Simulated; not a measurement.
## Molecular dynamics of C$_{2}$H$_{7}$Al (part 1 of 4)

- system: C$_{2}$H$_{7}$Al
- method: RHF/def2-TZVP

It belongs to a series of runs on one base structure; here: dynamics from the highest image of the converged band. Figures and captions count atoms from 1; the log counts them from 0 in places.

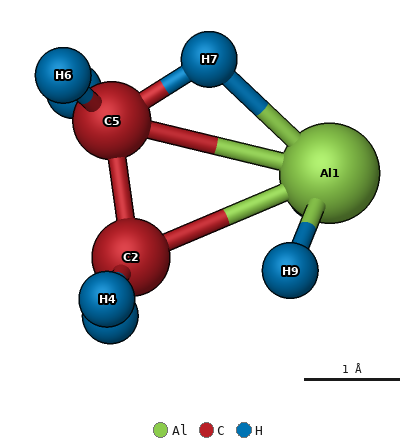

*The input geometry (ball-and-stick view, seen at a tilt; atoms are numbered from 1 in the order of the input). Sticks mark near contacts.*

Bond lengths as drawn: Al–C 2.33 to 2.39 Å, Al–H 1.58 to 1.80 Å, C–C 1.46 Å and C–H 1.07 to 1.22 Å.

Summary:

```json
{"quantity": "outcome", "value": "finished"}
{"quantity": "mean temperature over the second half", "value": "2012 K"}
{"quantity": "trajectory", "value": "200 steps, 100 fs"}
{"quantity": "ensemble", "value": "nve"}
{"quantity": "temperature in the input", "value": "300.0 K"}
{"quantity": "time step", "value": "0.5 fs"}
{"quantity": "potential energy (last step)", "value": "−8753.0874 eV"}
{"quantity": "mean-field energy (last step)", "value": "−8753.0874 eV"}
{"quantity": "largest force (length of the vector) (last step)", "value": "4.269 eV/Å"}
{"quantity": "hardware", "value": "4 threads of Arm Neoverse V2, 24 GiB of memory available, shared host"}
{"quantity": "wall time", "value": "1.7 min (CPU time 6.2 min)"}
{"quantity": "peak memory", "value": "0.28 GiB"}
```

Notes:

So short a trajectory is not equilibrated.

Input file:
```yaml
crystal:
  periodic: [false, false, false]
  atoms:
    - { symbol: Al, position_ang: [0.94021, 0.489335, -0.235465] }
    - { symbol: C, position_ang: [1.206154, -0.154239, 1.982978] }
    - { symbol: H, position_ang: [0.23256, -0.516327, 2.252975] }
    - { symbol: H, position_ang: [2.018304, -0.75579, 2.33974] }
    - { symbol: C, position_ang: [1.405986, 1.291624, 1.962984] }
    - { symbol: H, position_ang: [2.314076, 1.639311, 2.432571] }
    - { symbol: H, position_ang: [1.654158, 1.732433, 0.858161] }
    - { symbol: H, position_ang: [0.55151, 1.874275, 2.267436] }
    - { symbol: H, position_ang: [1.807292, -0.693428, 0.374785] }
    - { symbol: H, position_ang: [-0.625049, 0.682805, -0.128167] }
basis:
  gaussian: { orbitals: def2-TZVP }
hamiltonian:
  xc: hf
md:
  timestep: 0.5
  n_steps: 200
  ensemble: nve
  temperature: 300.0
  initial_velocities: maxwell_boltzmann
  seed: 11572
```

Run as:
```bash
dft run input.yaml --threads 4 --pin off --max-ram 5120MiB --backend cpu --events-out ev --progress --plain --runs-dir out
```

Output:
```
Engine: dft, aarch64-unknown-linux-gnu
Functional definition: HF
  exchange = exact_x
  correlation = 0
1091 factors; their error is unknown
mean field evaluation 1: about -8747.6924 eV, gradient 3.4e1 eV
mean field evaluation 2: about -8749.8197 eV, gradient 2.4e1 eV
mean field evaluation 4: about -8751.3979 eV, gradient 9.0e-1 eV
mean field evaluation 8: about -8751.4039 eV, gradient 5.3e-2 eV
mean field -8751.48780304 eV, -321.6112447903 hartree, gradient 1.0e-5 eV, S^2 0.000000; 0 other end points of the search recorded, 0 dependent functions left out
the calculation of the forces begins
reference -8751.48780304 eV, -321.6112447903 hartree; 16, 16 occupied and 125, 125 virtual orbitals, 1091 factors
md step     0: t =     0.00 fs  T =   300.0 K  F+E_penalty+E_count = -8751.48780304 eV  E_kin = 0.310224 eV  conserved = -8751.17757904 eV  (38 SCF iters)
these checks for a lower state are left out or cut short: starts, cluster_reference, orbital_swaps, neighbouring_geometries, increment
1091 factors; their error is unknown
mean field evaluation 16: about -8751.3936 eV, gradient 1.0e0 eV
mean field -8751.48112847 eV, -321.6109995042 hartree, gradient 1.3e-5 eV, S^2 0.000000; 0 other end points of the search recorded, 0 dependent functions left out
the calculation of the forces begins
reference -8751.48112847 eV, -321.6109995042 hartree; 16, 16 occupied and 125, 125 virtual orbitals, 1091 factors
md step     1: t =     0.50 fs  T =   293.6 K  F+E_penalty+E_count = -8751.48112847 eV  E_kin = 0.303639 eV  conserved = -8751.17748945 eV  (33 SCF iters)
[... from here on the SCF iterations and repeated set-up lines of each step are left out, up to the last step ...]
md step     2: t =     1.00 fs  T =   275.7 K  F+E_penalty+E_count = -8751.46235961 eV  E_kin = 0.285117 eV  conserved = -8751.17724245 eV  (34 SCF iters)
md step     3: t =     1.50 fs  T =   250.0 K  F+E_penalty+E_count = -8751.43540858 eV  E_kin = 0.258509 eV  conserved = -8751.17689991 eV  (34 SCF iters)
md step     4: t =     2.00 fs  T =   221.6 K  F+E_penalty+E_count = -8751.40570132 eV  E_kin = 0.229164 eV  conserved = -8751.17653722 eV  (34 SCF iters)
md step     5: t =     2.50 fs  T =   196.1 K  F+E_penalty+E_count = -8751.37897880 eV  E_kin = 0.202752 eV  conserved = -8751.17622673 eV  (34 SCF iters)
md step     6: t =     3.00 fs  T =   178.1 K  F+E_penalty+E_count = -8751.36014955 eV  E_kin = 0.184126 eV  conserved = -8751.17602342 eV  (34 SCF iters)
md step     7: t =     3.50 fs  T =   170.7 K  F+E_penalty+E_count = -8751.35242573 eV  E_kin = 0.176472 eV  conserved = -8751.17595389 eV  (33 SCF iters)
md step     8: t =     4.00 fs  T =   175.0 K  F+E_penalty+E_count = -8751.35692284 eV  E_kin = 0.180914 eV  conserved = -8751.17600892 eV  (34 SCF iters)
md step     9: t =     4.50 fs  T =   190.2 K  F+E_penalty+E_count = -8751.37282900 eV  E_kin = 0.196685 eV  conserved = -8751.17614380 eV  (33 SCF iters)
md step    10: t =     5.00 fs  T =   214.5 K  F+E_penalty+E_count = -8751.39812420 eV  E_kin = 0.221835 eV  conserved = -8751.17628927 eV  (33 SCF iters)
md step    11: t =     5.50 fs  T =   245.9 K  F+E_penalty+E_count = -8751.43066510 eV  E_kin = 0.254291 eV  conserved = -8751.17637383 eV  (33 SCF iters)
md step    12: t =     6.00 fs  T =   283.3 K  F+E_penalty+E_count = -8751.46928041 eV  E_kin = 0.292927 eV  conserved = -8751.17635346 eV  (33 SCF iters)
md step    13: t =     6.50 fs  T =   327.0 K  F+E_penalty+E_count = -8751.51442331 eV  E_kin = 0.338187 eV  conserved = -8751.17623664 eV  (33 SCF iters)
md step    14: t =     7.00 fs  T =   379.0 K  F+E_penalty+E_count = -8751.56801532 eV  E_kin = 0.391928 eV  conserved = -8751.17608760 eV  (33 SCF iters)
md step    15: t =     7.50 fs  T =   441.4 K  F+E_penalty+E_count = -8751.63245772 eV  E_kin = 0.456461 eV  conserved = -8751.17599696 eV  (33 SCF iters)
md step    16: t =     8.00 fs  T =   515.7 K  F+E_penalty+E_count = -8751.70927055 eV  E_kin = 0.533240 eV  conserved = -8751.17603040 eV  (33 SCF iters)
md step    17: t =     8.50 fs  T =   601.4 K  F+E_penalty+E_count = -8751.79811957 eV  E_kin = 0.621929 eV  conserved = -8751.17619048 eV  (31 SCF iters)
md step    18: t =     9.00 fs  T =   696.6 K  F+E_penalty+E_count = -8751.89679271 eV  E_kin = 0.720373 eV  conserved = -8751.17641967 eV  (31 SCF iters)
md step    19: t =     9.50 fs  T =   798.2 K  F+E_penalty+E_count = -8752.00208009 eV  E_kin = 0.825440 eV  conserved = -8751.17664039 eV  (31 SCF iters)
md step    20: t =    10.00 fs  T =   903.4 K  F+E_penalty+E_count = -8752.11096768 eV  E_kin = 0.934168 eV  conserved = -8751.17679920 eV  (31 SCF iters)
md step    21: t =    10.50 fs  T =  1010.2 K  F+E_penalty+E_count = -8752.22147762 eV  E_kin = 1.044590 eV  conserved = -8751.17688775 eV  (30 SCF iters)
md step    22: t =    11.00 fs  T =  1117.8 K  F+E_penalty+E_count = -8752.33282339 eV  E_kin = 1.155888 eV  conserved = -8751.17693566 eV  (30 SCF iters)
md step    23: t =    11.50 fs  T =  1226.2 K  F+E_penalty+E_count = -8752.44495974 eV  E_kin = 1.267970 eV  conserved = -8751.17699019 eV  (59 SCF iters)
md step    24: t =    12.00 fs  T =  1335.2 K  F+E_penalty+E_count = -8752.55783198 eV  E_kin = 1.380736 eV  conserved = -8751.17709557 eV  (29 SCF iters)
md step    25: t =    12.50 fs  T =  1444.2 K  F+E_penalty+E_count = -8752.67064916 eV  E_kin = 1.493371 eV  conserved = -8751.17727860 eV  (31 SCF iters)
md step    26: t =    13.00 fs  T =  1551.0 K  F+E_penalty+E_count = -8752.78141553 eV  E_kin = 1.603873 eV  conserved = -8751.17754209 eV  (31 SCF iters)
md step    27: t =    13.50 fs  T =  1652.7 K  F+E_penalty+E_count = -8752.88683928 eV  E_kin = 1.708975 eV  conserved = -8751.17786435 eV  (31 SCF iters)
md step    28: t =    14.00 fs  T =  1745.0 K  F+E_penalty+E_count = -8752.98263878 eV  E_kin = 1.804436 eV  conserved = -8751.17820295 eV  (30 SCF iters)
md step    29: t =    14.50 fs  T =  1823.5 K  F+E_penalty+E_count = -8753.06419091 eV  E_kin = 1.885689 eV  conserved = -8751.17850201 eV  (30 SCF iters)
md step    30: t =    15.00 fs  T =  1884.5 K  F+E_penalty+E_count = -8753.12740765 eV  E_kin = 1.948706 eV  conserved = -8751.17870176 eV  (30 SCF iters)
md step    31: t =    15.50 fs  T =  1925.3 K  F+E_penalty+E_count = -8753.16967706 eV  E_kin = 1.990925 eV  conserved = -8751.17875234 eV  (30 SCF iters)
md step    32: t =    16.00 fs  T =  1945.7 K  F+E_penalty+E_count = -8753.19064121 eV  E_kin = 2.012010 eV  conserved = -8751.17863156 eV  (29 SCF iters)
md step    33: t =    16.50 fs  T =  1947.8 K  F+E_penalty+E_count = -8753.19252981 eV  E_kin = 2.014168 eV  conserved = -8751.17836175 eV  (30 SCF iters)
md step    34: t =    17.00 fs  T =  1935.8 K  F+E_penalty+E_count = -8753.17980205 eV  E_kin = 2.001789 eV  conserved = -8751.17801258 eV  (30 SCF iters)
md step    35: t =    17.50 fs  T =  1915.1 K  F+E_penalty+E_count = -8753.15807109 eV  E_kin = 1.980392 eV  conserved = -8751.17767873 eV  (30 SCF iters)
md step    36: t =    18.00 fs  T =  1890.8 K  F+E_penalty+E_count = -8753.13266863 eV  E_kin = 1.955233 eV  conserved = -8751.17743569 eV  (30 SCF iters)
md step    37: t =    18.50 fs  T =  1866.6 K  F+E_penalty+E_count = -8753.10751167 eV  E_kin = 1.930210 eV  conserved = -8751.17730134 eV  (31 SCF iters)
md step    38: t =    19.00 fs  T =  1844.7 K  F+E_penalty+E_count = -8753.08483844 eV  E_kin = 1.907605 eV  conserved = -8751.17723299 eV  (30 SCF iters)
md step    39: t =    19.50 fs  T =  1826.5 K  F+E_penalty+E_count = -8753.06586033 eV  E_kin = 1.888698 eV  conserved = -8751.17716211 eV  (29 SCF iters)
md step    40: t =    20.00 fs  T =  1813.0 K  F+E_penalty+E_count = -8753.05181881 eV  E_kin = 1.874778 eV  conserved = -8751.17704049 eV  (29 SCF iters)
md step    41: t =    20.50 fs  T =  1806.3 K  F+E_penalty+E_count = -8753.04476026 eV  E_kin = 1.867893 eV  conserved = -8751.17686725 eV  (30 SCF iters)
md step    42: t =    21.00 fs  T =  1809.3 K  F+E_penalty+E_count = -8753.04760007 eV  E_kin = 1.870910 eV  conserved = -8751.17669028 eV  (29 SCF iters)
md step    43: t =    21.50 fs  T =  1824.7 K  F+E_penalty+E_count = -8753.06343550 eV  E_kin = 1.886844 eV  conserved = -8751.17659186 eV  (30 SCF iters)
md step    44: t =    22.00 fs  T =  1854.4 K  F+E_penalty+E_count = -8753.09432067 eV  E_kin = 1.917649 eV  conserved = -8751.17667167 eV  (29 SCF iters)
md step    45: t =    22.50 fs  T =  1898.1 K  F+E_penalty+E_count = -8753.13978152 eV  E_kin = 1.962750 eV  conserved = -8751.17703166 eV  (28 SCF iters)
md step    46: t =    23.00 fs  T =  1951.1 K  F+E_penalty+E_count = -8753.19533768 eV  E_kin = 2.017580 eV  conserved = -8751.17775739 eV  (29 SCF iters)
md step    47: t =    23.50 fs  T =  2004.2 K  F+E_penalty+E_count = -8753.25136460 eV  E_kin = 2.072485 eV  conserved = -8751.17887947 eV  (29 SCF iters)
md step    48: t =    24.00 fs  T =  2043.0 K  F+E_penalty+E_count = -8753.29292533 eV  E_kin = 2.112633 eV  conserved = -8751.18029256 eV  (29 SCF iters)
md step    49: t =    24.50 fs  T =  2050.3 K  F+E_penalty+E_count = -8753.30179941 eV  E_kin = 2.120175 eV  conserved = -8751.18162478 eV  (29 SCF iters)
md step    50: t =    25.00 fs  T =  2011.8 K  F+E_penalty+E_count = -8753.26249643 eV  E_kin = 2.080348 eV  conserved = -8751.18214818 eV  (28 SCF iters)
md step    51: t =    25.50 fs  T =  1926.4 K  F+E_penalty+E_count = -8753.17306523 eV  E_kin = 1.992049 eV  conserved = -8751.18101637 eV  (28 SCF iters)
md step    52: t =    26.00 fs  T =  1816.4 K  F+E_penalty+E_count = -8753.05641441 eV  E_kin = 1.878285 eV  conserved = -8751.17812963 eV  (28 SCF iters)
md step    53: t =    26.50 fs  T =  1725.6 K  F+E_penalty+E_count = -8752.95951248 eV  E_kin = 1.784444 eV  conserved = -8751.17506897 eV  (28 SCF iters)
md step    54: t =    27.00 fs  T =  1696.8 K  F+E_penalty+E_count = -8752.92897379 eV  E_kin = 1.754675 eV  conserved = -8751.17429889 eV  (28 SCF iters)
md step    55: t =    27.50 fs  T =  1740.3 K  F+E_penalty+E_count = -8752.97613295 eV  E_kin = 1.799602 eV  conserved = -8751.17653122 eV  (28 SCF iters)
md step    56: t =    28.00 fs  T =  1825.2 K  F+E_penalty+E_count = -8753.06726190 eV  E_kin = 1.887392 eV  conserved = -8751.17987022 eV  (28 SCF iters)
md step    57: t =    28.50 fs  T =  1903.2 K  F+E_penalty+E_count = -8753.15013457 eV  E_kin = 1.968038 eV  conserved = -8751.18209655 eV  (28 SCF iters)
md step    58: t =    29.00 fs  T =  1938.2 K  F+E_penalty+E_count = -8753.18681929 eV  E_kin = 2.004293 eV  conserved = -8751.18252634 eV  (28 SCF iters)
md step    59: t =    29.50 fs  T =  1918.9 K  F+E_penalty+E_count = -8753.16594280 eV  E_kin = 1.984274 eV  conserved = -8751.18166835 eV  (28 SCF iters)
md step    60: t =    30.00 fs  T =  1853.5 K  F+E_penalty+E_count = -8753.09689845 eV  E_kin = 1.916668 eV  conserved = -8751.18023086 eV  (28 SCF iters)
md step    61: t =    30.50 fs  T =  1760.9 K  F+E_penalty+E_count = -8752.99960655 eV  E_kin = 1.820936 eV  conserved = -8751.17867033 eV  (28 SCF iters)
md step    62: t =    31.00 fs  T =  1663.3 K  F+E_penalty+E_count = -8752.89715880 eV  E_kin = 1.719947 eV  conserved = -8751.17721142 eV  (28 SCF iters)
md step    63: t =    31.50 fs  T =  1581.9 K  F+E_penalty+E_count = -8752.81177922 eV  E_kin = 1.635793 eV  conserved = -8751.17598633 eV  (28 SCF iters)
md step    64: t =    32.00 fs  T =  1534.9 K  F+E_penalty+E_count = -8752.76234123 eV  E_kin = 1.587222 eV  conserved = -8751.17511916 eV  (52 SCF iters)
md step    65: t =    32.50 fs  T =  1535.2 K  F+E_penalty+E_count = -8752.76221550 eV  E_kin = 1.587480 eV  conserved = -8751.17473531 eV  (28 SCF iters)
md step    66: t =    33.00 fs  T =  1588.2 K  F+E_penalty+E_count = -8752.81726574 eV  E_kin = 1.642337 eV  conserved = -8751.17492866 eV  (28 SCF iters)
md step    67: t =    33.50 fs  T =  1691.1 K  F+E_penalty+E_count = -8752.92441505 eV  E_kin = 1.748681 eV  conserved = -8751.17573401 eV  (28 SCF iters)
md step    68: t =    34.00 fs  T =  1831.6 K  F+E_penalty+E_count = -8753.07115942 eV  E_kin = 1.894028 eV  conserved = -8751.17713130 eV  (28 SCF iters)
md step    69: t =    34.50 fs  T =  1989.2 K  F+E_penalty+E_count = -8753.23600628 eV  E_kin = 2.056944 eV  conserved = -8751.17906220 eV  (28 SCF iters)
md step    70: t =    35.00 fs  T =  2135.5 K  F+E_penalty+E_count = -8753.38969087 eV  E_kin = 2.208291 eV  conserved = -8751.18139962 eV  (28 SCF iters)
md step    71: t =    35.50 fs  T =  2237.7 K  F+E_penalty+E_count = -8753.49777028 eV  E_kin = 2.313976 eV  conserved = -8751.18379468 eV  (28 SCF iters)
md step    72: t =    36.00 fs  T =  2264.3 K  F+E_penalty+E_count = -8753.52688452 eV  E_kin = 2.341470 eV  conserved = -8751.18541482 eV  (28 SCF iters)
md step    73: t =    36.50 fs  T =  2198.2 K  F+E_penalty+E_count = -8753.45806039 eV  E_kin = 2.273159 eV  conserved = -8751.18490100 eV  (28 SCF iters)
md step    74: t =    37.00 fs  T =  2054.9 K  F+E_penalty+E_count = -8753.30626493 eV  E_kin = 2.124965 eV  conserved = -8751.18129992 eV  (28 SCF iters)
md step    75: t =    37.50 fs  T =  1890.7 K  F+E_penalty+E_count = -8753.13120408 eV  E_kin = 1.955136 eV  conserved = -8751.17606826 eV  (28 SCF iters)
md step    76: t =    38.00 fs  T =  1778.6 K  F+E_penalty+E_count = -8753.01255600 eV  E_kin = 1.839259 eV  conserved = -8751.17329651 eV  (29 SCF iters)
md step    77: t =    38.50 fs  T =  1756.1 K  F+E_penalty+E_count = -8752.99133717 eV  E_kin = 1.815928 eV  conserved = -8751.17540886 eV  (28 SCF iters)
md step    78: t =    39.00 fs  T =  1795.5 K  F+E_penalty+E_count = -8753.03658812 eV  E_kin = 1.856663 eV  conserved = -8751.17992467 eV  (28 SCF iters)
md step    79: t =    39.50 fs  T =  1833.7 K  F+E_penalty+E_count = -8753.07910878 eV  E_kin = 1.896157 eV  conserved = -8751.18295194 eV  (28 SCF iters)
md step    80: t =    40.00 fs  T =  1822.2 K  F+E_penalty+E_count = -8753.06753568 eV  E_kin = 1.884309 eV  conserved = -8751.18322648 eV  (29 SCF iters)
md step    81: t =    40.50 fs  T =  1749.2 K  F+E_penalty+E_count = -8752.99054534 eV  E_kin = 1.808846 eV  conserved = -8751.18169933 eV  (28 SCF iters)
md step    82: t =    41.00 fs  T =  1630.8 K  F+E_penalty+E_count = -8752.86597932 eV  E_kin = 1.686350 eV  conserved = -8751.17962973 eV  (28 SCF iters)
md step    83: t =    41.50 fs  T =  1494.0 K  F+E_penalty+E_count = -8752.72263960 eV  E_kin = 1.544883 eV  conserved = -8751.17775644 eV  (29 SCF iters)
md step    84: t =    42.00 fs  T =  1365.5 K  F+E_penalty+E_count = -8752.58834227 eV  E_kin = 1.411993 eV  conserved = -8751.17634962 eV  (30 SCF iters)
md step    85: t =    42.50 fs  T =  1266.2 K  F+E_penalty+E_count = -8752.48481906 eV  E_kin = 1.309370 eV  conserved = -8751.17544869 eV  (30 SCF iters)
md step    86: t =    43.00 fs  T =  1210.1 K  F+E_penalty+E_count = -8752.42639377 eV  E_kin = 1.251378 eV  conserved = -8751.17501543 eV  (29 SCF iters)
md step    87: t =    43.50 fs  T =  1204.1 K  F+E_penalty+E_count = -8752.42013599 eV  E_kin = 1.245136 eV  conserved = -8751.17500035 eV  (31 SCF iters)
md step    88: t =    44.00 fs  T =  1248.5 K  F+E_penalty+E_count = -8752.46640213 eV  E_kin = 1.291033 eV  conserved = -8751.17536878 eV  (31 SCF iters)
md step    89: t =    44.50 fs  T =  1337.6 K  F+E_penalty+E_count = -8752.55931071 eV  E_kin = 1.383199 eV  conserved = -8751.17611160 eV  (30 SCF iters)
md step    90: t =    45.00 fs  T =  1460.0 K  F+E_penalty+E_count = -8752.68696475 eV  E_kin = 1.509722 eV  conserved = -8751.17724292 eV  (30 SCF iters)
md step    91: t =    45.50 fs  T =  1598.2 K  F+E_penalty+E_count = -8752.83148129 eV  E_kin = 1.652715 eV  conserved = -8751.17876631 eV  (30 SCF iters)
md step    92: t =    46.00 fs  T =  1729.8 K  F+E_penalty+E_count = -8752.96937982 eV  E_kin = 1.788795 eV  conserved = -8751.18058504 eV  (30 SCF iters)
md step    93: t =    46.50 fs  T =  1829.0 K  F+E_penalty+E_count = -8753.07371568 eV  E_kin = 1.891375 eV  conserved = -8751.18234024 eV  (30 SCF iters)
md step    94: t =    47.00 fs  T =  1873.2 K  F+E_penalty+E_count = -8753.12026029 eV  E_kin = 1.937008 eV  conserved = -8751.18325198 eV  (30 SCF iters)
md step    95: t =    47.50 fs  T =  1854.1 K  F+E_penalty+E_count = -8753.09951949 eV  E_kin = 1.917236 eV  conserved = -8751.18228337 eV  (29 SCF iters)
md step    96: t =    48.00 fs  T =  1791.0 K  F+E_penalty+E_count = -8753.03109815 eV  E_kin = 1.852006 eV  conserved = -8751.17909205 eV  (30 SCF iters)
md step    97: t =    48.50 fs  T =  1731.8 K  F+E_penalty+E_count = -8752.96612735 eV  E_kin = 1.790793 eV  conserved = -8751.17533422 eV  (29 SCF iters)
md step    98: t =    49.00 fs  T =  1728.4 K  F+E_penalty+E_count = -8752.96127099 eV  E_kin = 1.787256 eV  conserved = -8751.17401542 eV  (29 SCF iters)
md step    99: t =    49.50 fs  T =  1798.8 K  F+E_penalty+E_count = -8753.03624076 eV  E_kin = 1.860077 eV  conserved = -8751.17616341 eV  (30 SCF iters)
md step   100: t =    50.00 fs  T =  1914.9 K  F+E_penalty+E_count = -8753.15964644 eV  E_kin = 1.980167 eV  conserved = -8751.17947957 eV  (53 SCF iters)
md step   101: t =    50.50 fs  T =  2030.0 K  F+E_penalty+E_count = -8753.28047885 eV  E_kin = 2.099170 eV  conserved = -8751.18130884 eV  (29 SCF iters)
md step   102: t =    51.00 fs  T =  2113.5 K  F+E_penalty+E_count = -8753.36660320 eV  E_kin = 2.185494 eV  conserved = -8751.18110946 eV  (28 SCF iters)
md step   103: t =    51.50 fs  T =  2161.8 K  F+E_penalty+E_count = -8753.41529858 eV  E_kin = 2.235439 eV  conserved = -8751.17985980 eV  (28 SCF iters)
```
